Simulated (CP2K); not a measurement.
# C2H7Si (SMILES C[SiH]C): GFN1-xTB

What is the vertical ionisation energy of C2H7Si at GFN1-xTB? 

Program for the calculation: CP2K 2026.2.

1 further run of the same task is left out (set aside as unsound or not needed). Runs told in other sessions of the task aren't counted.

### Step 1. The molecule

The species is C2H7Si (10 atoms), meant as a doublet with charge 0. As SMILES, `C[SiH]C`. Geometry: relaxed at PBE0-D4/def2-TZVP.

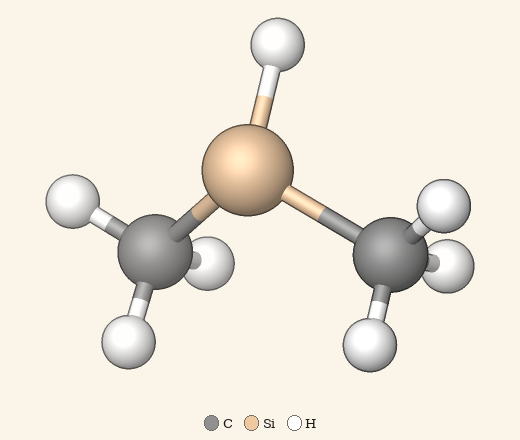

Viewed from a chosen angle; carbon grey, silicon light orange, hydrogen white.

### Step 2. The energy at GFN1-xTB

mol.inp reads:

```
&GLOBAL
    PROJECT_NAME mol
    RUN_TYPE ENERGY
    PRINT_LEVEL MEDIUM
&END GLOBAL

&FORCE_EVAL
    METHOD QUICKSTEP
    &DFT
        MULTIPLICITY 2
        UKS T
        &QS
            METHOD XTB
            EPS_DEFAULT 1.0E-10
            &XTB
                GFN_TYPE TBLITE
                &TBLITE
                    METHOD GFN1
                &END TBLITE
                CHECK_ATOMIC_CHARGES F
            &END XTB
        &END QS
        &POISSON
            PERIODIC NONE
            POISSON_SOLVER ANALYTIC
        &END POISSON
        &SCF
            SCF_GUESS ATOMIC
            EPS_SCF 1.0E-07
            MAX_SCF 150
            ADDED_MOS 8
            &DIAGONALIZATION
                ALGORITHM STANDARD
            &END DIAGONALIZATION
            &MIXING
                METHOD DIRECT_P_MIXING
                ALPHA 0.4
            &END MIXING
            &SMEAR ON
                METHOD FERMI_DIRAC
                ELECTRONIC_TEMPERATURE [K] 300
                FIXED_MAGNETIC_MOMENT 1.0
            &END SMEAR
        &END SCF
        &PRINT
            &MOMENTS
                PERIODIC F
                REFERENCE COM
                MAX_MOMENT 1
            &END MOMENTS
            &MO ON
                ENERGIES T
                OCCUPATION_NUMBERS T
                NDIGITS 6
                &EACH
                    QS_SCF 0
                &END EACH
                ADD_LAST NUMERIC
            &END MO
            &HIRSHFELD OFF
            &END HIRSHFELD
        &END PRINT
    &END DFT
    &SUBSYS
        &CELL
            ABC 19.6 19.4 19.4
            PERIODIC NONE
        &END CELL
        &COORD
            UNIT bohr
            C     -2.0131252     1.3776103    -1.6557780
            Si     1.0950963     1.2782108     0.0496998
            C      1.4078460    -1.6314006     2.0537544
            H     -2.2179716    -0.2715536    -2.8893912
            H     -2.1644923     3.0713719    -2.8241957
            H     -3.5887789     1.3755316    -0.3220093
            H      3.2259515     1.4210740    -1.7993972
            H     -0.0822031    -1.7102021     3.4804976
            H      3.2278412    -1.6716517     3.0246956
            H      1.2666834    -3.3353666     0.8874154
        &END COORD
        &TOPOLOGY
            &CENTER_COORDINATES
            &END CENTER_COORDINATES
        &END TOPOLOGY
    &END SUBSYS
&END FORCE_EVAL
```

The run is started by

```sh
$ OMP_NUM_THREADS=1 cp2k.psmp -i mol.inp -o mol.out
```

Output:

```text
CP2K| version string:                                       CP2K version 2026.2
[...]
 GLOBAL| Method name                                                        CP2K
[...]
 GLOBAL| Run type                                                         ENERGY
[...]
                             - Atoms:                                         10
[...]
                             - Spherical basis functions:                     31
[...]
 Number of electrons:                                                         10
[...]
  *** SCF run converged in    13 steps ***
[...]
  Fermi energy:                                                -0.27177217996613
[...]
 TB_DIPOLE| Moment [Debye]         -0.39834873      -0.09744189       0.28818909
 TB_DIPOLE| Derivative [a.u.]       0.00000000       0.00000000       0.00000000
[...]
 ENERGY| Total FORCE_EVAL ( QS ) energy [hartree]             -9.771012673716561
[...]
```

Wall time 0.28 s (1 thread of Arm Neoverse V1, shared host).

### Step 3. The singlet cation at the same level

run.inp reads:

```
&GLOBAL
 PROJECT_NAME run
 RUN_TYPE ENERGY
 PRINT_LEVEL MEDIUM
&END GLOBAL

&FORCE_EVAL
 METHOD Quickstep
 &DFT
  CHARGE 1
  &QS
   METHOD XTB
   EPS_DEFAULT 1.0E-10
   &XTB
    GFN_TYPE TBLITE
    &TBLITE
     METHOD GFN1
    &END TBLITE
    CHECK_ATOMIC_CHARGES F
   &END XTB
  &END QS
  &POISSON
   PERIODIC NONE
   POISSON_SOLVER ANALYTIC
  &END POISSON
  # SCF settings
  &SCF
   SCF_GUESS ATOMIC
   EPS_SCF 1.0E-07
   MAX_SCF 150
   ADDED_MOS 8
   &DIAGONALIZATION
    ALGORITHM STANDARD
   &END DIAGONALIZATION
   &MIXING
    METHOD DIRECT_P_MIXING
    ALPHA 0.4
   &END MIXING
   &SMEAR ON
    METHOD FERMI_DIRAC
    ELECTRONIC_TEMPERATURE [K] 300
   &END SMEAR
  &END SCF
  &PRINT
   &MOMENTS
    PERIODIC F
    REFERENCE COM
    MAX_MOMENT 1
   &END MOMENTS
   &MO ON
    ENERGIES T
    OCCUPATION_NUMBERS T
    NDIGITS 6
    &EACH
     QS_SCF 0
    &END EACH
    ADD_LAST NUMERIC
   &END MO
   &HIRSHFELD OFF
   &END HIRSHFELD
  &END PRINT
 &END DFT
 # structure
 &SUBSYS
  # vacuum box
  &CELL
   ABC 19.6 19.4 19.4
   PERIODIC NONE
  &END CELL
  &COORD
   UNIT bohr
   C     -2.0131252     1.3776103    -1.6557780
   Si     1.0950963     1.2782108     0.0496998
   C      1.4078460    -1.6314006     2.0537544
   H     -2.2179716    -0.2715536    -2.8893912
   H     -2.1644923     3.0713719    -2.8241957
   H     -3.5887789     1.3755316    -0.3220093
   H      3.2259515     1.4210740    -1.7993972
   H     -0.0822031    -1.7102021     3.4804976
   H      3.2278412    -1.6716517     3.0246956
   H      1.2666834    -3.3353666     0.8874154
  &END COORD
  &TOPOLOGY
   &CENTER_COORDINATES
   &END CENTER_COORDINATES
  &END TOPOLOGY
 &END SUBSYS
&END FORCE_EVAL
```

The run is started by

```sh
$ OMP_NUM_THREADS=1 cp2k.psmp -i run.inp -o run.out
```

Output:

```text
CP2K| version string:                                       CP2K version 2026.2
[...]
 GLOBAL| Method name                                                        CP2K
[...]
 GLOBAL| Run type                                                         ENERGY
[...]
                             - Atoms:                                         10
[...]
                             - Spherical basis functions:                     31
[...]
 Number of electrons:                                                         18
[...]
  *** SCF run converged in    15 steps ***
[...]
  Fermi energy:                                                -0.56021235339358
[...]
 TB_DIPOLE| Moment [Debye]          0.19084651       0.03677372      -0.14629256
 TB_DIPOLE| Derivative [a.u.]       0.00000000       0.00000000       0.00000000
[...]
 ENERGY| Total FORCE_EVAL ( QS ) energy [hartree]             -9.349710201282402
[...]
```

Run time: 0.26 s. Hardware: 1 thread of Arm Neoverse V1, shared host.

### Step 4. Summary of results

Level: GFN1-xTB.

| quantity | value |
| --- | --- |
| doublet C2H7Si: total energy | -9.77101 Eh |
| doublet C2H7Si: dipole moment (from atomic charges alone) | 0.50 D |
| doublet C2H7Si: HOMO energy (highest over α and β) | -8.72 eV |
| doublet C2H7Si: LUMO energy (lowest over α and β) | -8.14 eV |
| doublet C2H7Si: dispersion energy | -7.19 kJ/mol |
| singlet cation: total energy | -9.34971 Eh |
| singlet cation: HOMO energy | -17.54 eV |
| singlet cation: LUMO energy | -14.35 eV |
| singlet cation: HOMO–LUMO gap | 3.19 eV |
| singlet cation: dispersion energy | -7.19 kJ/mol |
| vertical ionisation energy (to the singlet cation) | 11.464 eV |

In words: The vertical ionisation energy comes to 11.46 eV (1106 kJ/mol). Only the singlet of the ionised species was computed; a triplet could lie lower. xTB total energies overstate such differences by several eV unless an empirical shift is taken off; none is applied here. The dipole (doublet C2H7Si) comes from point charges on the atoms alone, without atomic dipoles, so it is partial.
